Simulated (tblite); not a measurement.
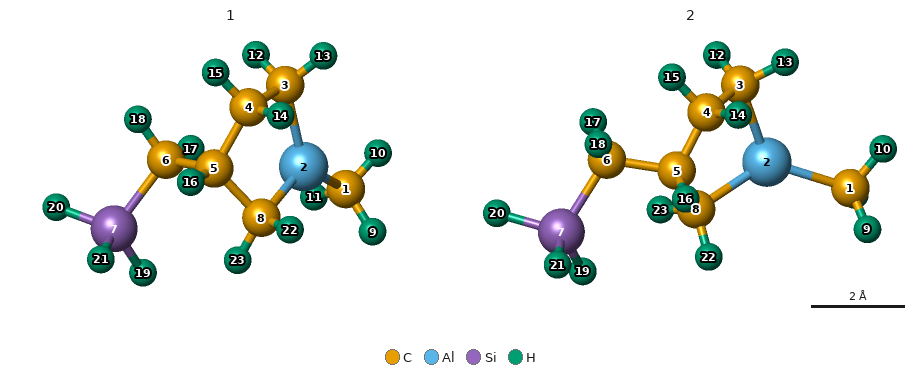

Two geometries of C6H15AlSi, drawn at one scale. One is the start of a relaxation, the other its converged end. Style: ball-and-stick. Shown at a tilt.

Method: GFN2-xTB geometry optimisation, gas phase in tblite. 

Which of the two is the end point?

Answer. Structure 1 is the relaxed one. Over 207 geometry steps the energy falls by 137.5 kJ/mol. H23 moves most after the best rigid fit: 2.19 Å. Largest moves by element: H 2.19 Å, C 1.33 Å, Si 0.82 Å, Al 0.60 Å. Among the contacts that change: C4–C5 1.428 → 1.545 Å, C3–C4 1.455 → 1.544 Å, C5–C8 1.480 → 1.539 Å, C3–H13 1.144 → 1.095 Å. Bond angles that change, for instance: Al2–C8–H23 104.3° → 120.2°, Al2–C3–H13 105.4° → 119.2°, C4–C3–H12 120.5° → 109.6°. Among other motions, torsion angles change about C5–C8 by about 60°, C6–Si7 by about 50°, C4–C5 by about 45°. Cost: 3.8 s on 1 thread of Arm Neoverse N1, on a shared host.
